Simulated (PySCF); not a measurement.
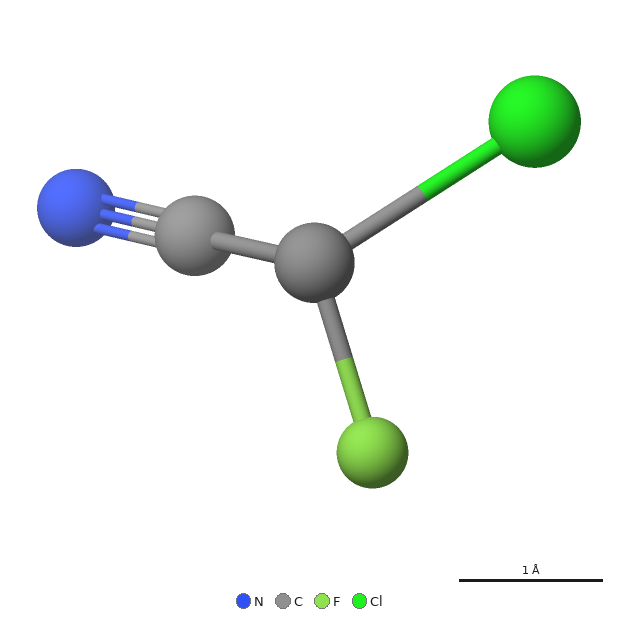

Rendered structure (ball-and-stick style). Double and triple bonds are drawn as two and three sticks.

State: charge −1, singlet. Computed geometry: PBE0-D3(BJ)/def2-SVP optimisation. No frequency run is at hand to confirm it as a minimum.

Give the formula.

C₂ClFN⁻, 5 atoms: 2 carbon, 1 chlorine, 1 fluorine and 1 nitrogen.

How many sets of symmetry-equivalent atoms are there?

5: 1 N, 1 C, 1 C, 1 F, 1 Cl.

More results for the same structure follow; atom numbers are the same in all pictures, views and colours differ.

Shape

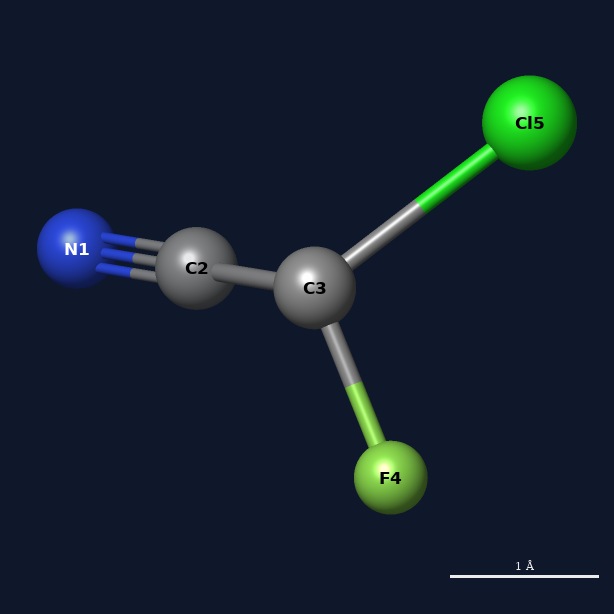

No frequency run is at hand to confirm it as a minimum.

Estimate the angles N1–C2–C3, C2–C3–F4, C2–C3–Cl5, F4–C3–Cl5.

| angle | degrees |
| --- | --- |
| N1–C2–C3 | 170.3 |
| C2–C3–F4 | 110.1 |
| C2–C3–Cl5 | 107.6 |
| F4–C3–Cl5 | 105.9 |

Quadrupole coupling

No frequency run is at hand to confirm it as a minimum. Electric field gradients from the ground-state density, PBE0/pcSseg-1 in benzene (IEF-PCM) (PySCF 2.14.0), non-relativistic apart from any core potentials.

Give the largest field-gradient component, the quadrupole coupling constant and the asymmetry for 14N at N1 (Q = 20.44 mb), 35Cl at Cl5 (Q = −81.7 mb).

```json
{"atom": "N1", "V_zz (a.u.)": "−0.721", "e²qQ/h (MHz)": "−3.46", "η": "0.97"}
{"atom": "Cl5", "V_zz (a.u.)": "3.355", "e²qQ/h (MHz)": "−64.4", "η": "0.13"}
```

Bond orders

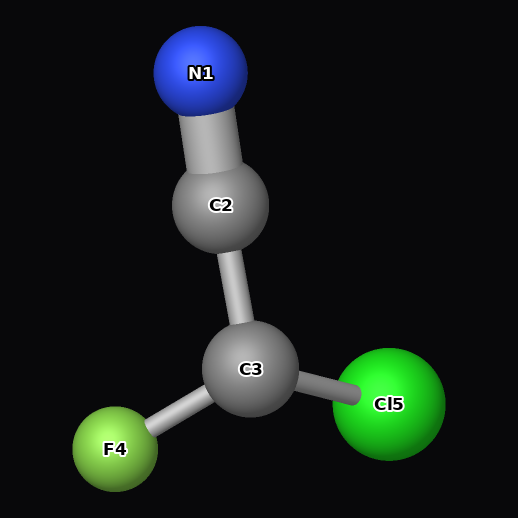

The thickness of each stick grows with its Mayer bond order. No frequency run is at hand to confirm it as a minimum. Computed with PBE0/pcSseg-1 in benzene (IEF-PCM) (PySCF 2.14.0).

List the Mayer bond orders of N1–C2, C2–C3, C3–F4, C3–Cl5.

| bond | Mayer order | length (Å) |
| --- | --- | --- |
| N1–C2 | 2.92 | 1.174 |
| C2–C3 | 1.11 | 1.428 |
| C3–F4 | 0.84 | 1.393 |
| C3–Cl5 | 0.86 | 1.852 |

NMR shielding

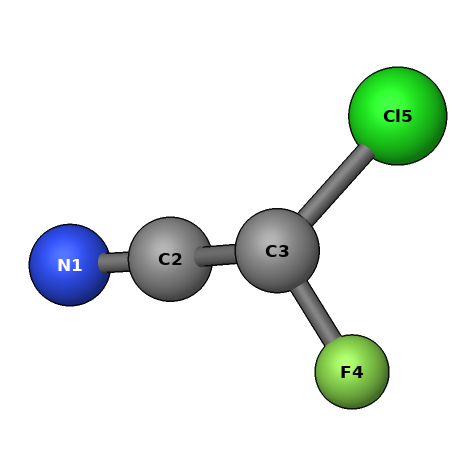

No frequency run is at hand to confirm it as a minimum. Level of theory: GIAO PBE0/pcSseg-1 NMR shielding, non-relativistic, IEF-PCM benzene (PySCF 2.14.0). Principal shieldings σ11 ≤ σ22 ≤ σ33, span Ω = σ33 − σ11, skew κ = 3(σiso − σ22)/Ω.

Give the shielding tensors of the F atoms.

| atom | σ11 | σ22 | σ33 | σiso | Ω | κ |
| --- | --- | --- | --- | --- | --- | --- |
| F4 | 195.1 | 314.1 | 630.1 | 379.8 | 435.0 | 0.45 |

Shieldings and span in ppm.

Electronic properties

No frequency run is at hand to confirm it as a minimum. Method: PBE0/def2-SVPD in dichloromethane (IEF-PCM) (PySCF 2.14.0).

Give the HOMO energy (Kohn–Sham orbital) at this level.

−4.89 eV.

Estimate the mean static polarisability.

71.8 bohr³.

Wall-clock times with 5 atoms in the input: TDDFT PBE0/def2-SVPD, 11 s; PBE0/pcSseg-1 NMR shielding, 13 s; PBE0-D3(BJ)/def2-SVP geometry optimisation, 28 s. They ran on one thread (processor not recorded). Each time covers all that its run computed.
